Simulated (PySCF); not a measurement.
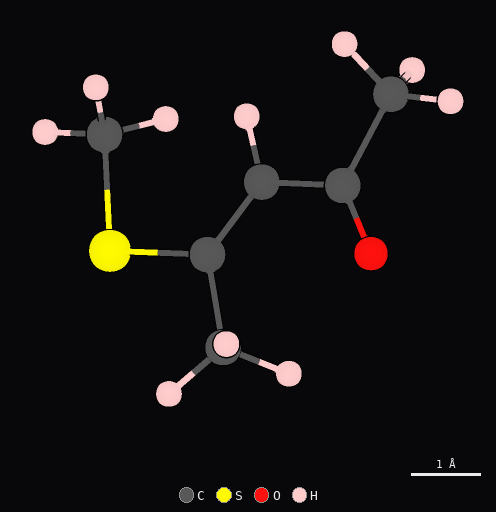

Starting structure of C₆H₁₀OS. The picture is a ball-and-stick view, seen at a tilt.

The start comes from GFN2-xTB.

Method: PySCF 2.14.0, density-fitted response routines, PBE0-D3(BJ)/def2-SVP geometry optimisation, gas phase.

```xyz
18

C     2.6231    1.1773   -0.3006
S     2.3840   -0.6176   -0.1840
C     0.6499   -0.8541   -0.2021
C     0.2849   -2.2926   -0.0764
C    -0.2442    0.1468   -0.3176
C    -1.6879   -0.0540   -0.3328
C    -2.4749    1.2303   -0.5018
O    -2.2386   -1.1321   -0.2243
H     2.1494    1.6671    0.5448
H     2.2267    1.5435   -1.2428
H     3.6965    1.3345   -0.2659
H    -0.3124   -2.4463    0.8212
H    -0.3368   -2.5944   -0.9178
H     1.1776   -2.9126   -0.0342
H     0.0810    1.1711   -0.4115
H    -3.5396    1.0136   -0.5065
H    -2.1992    1.7116   -1.4380
H    -2.2481    1.9142    0.3137
```

> Where does the relaxation end?

The energy falls by 4.88 kJ/mol in 6 geometry steps. The largest force component goes from 0.88 to 0.01 eV/Å. The largest moves after the best rigid fit, 0.053 Å, are those of H17 and H18. By element the largest moves are H 0.053 Å, C 0.029 Å, S 0.027 Å, O 0.025 Å. Some distances before and after: C1–S2 1.815 → 1.796 Å, C1–H10 1.086 → 1.100 Å, C5–H15 1.079 → 1.092 Å, C5–C6 1.458 → 1.470 Å.

Final geometry:

```xyz
18

C     2.6212    1.1482   -0.3046
S     2.3932   -0.6280   -0.1611
C     0.6658   -0.8503   -0.1948
C     0.2996   -2.2990   -0.0752
C    -0.2300    0.1638   -0.3132
C    -1.6868   -0.0294   -0.3395
C    -2.5030    1.2346   -0.4998
O    -2.2285   -1.1161   -0.2413
H     2.1533    1.6800    0.5369
H     2.2238    1.5274   -1.2575
H     3.7062    1.3179   -0.2761
H    -0.3233   -2.4619    0.8158
H    -0.3179   -2.6087   -0.9298
H     1.1961   -2.9332   -0.0173
H     0.1225    1.1934   -0.3991
H    -3.5702    0.9821   -0.5107
H    -2.2346    1.7514   -1.4351
H    -2.2960    1.9340    0.3260
```

The end point in the same view:

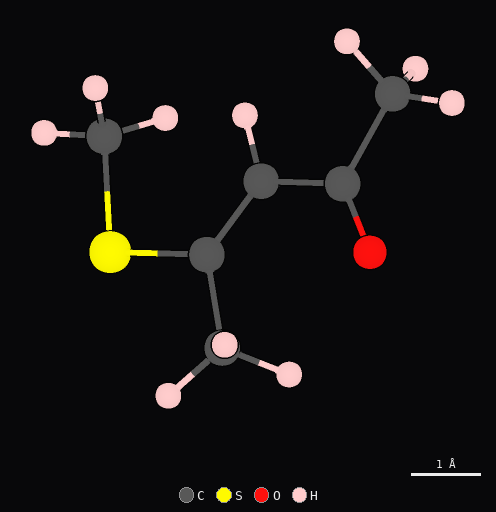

The PBE0-D3(BJ)/def2-SVP geometry optimisation behind this (18 atoms in its input) needed 86 s (wall time) on one thread (processor not recorded).
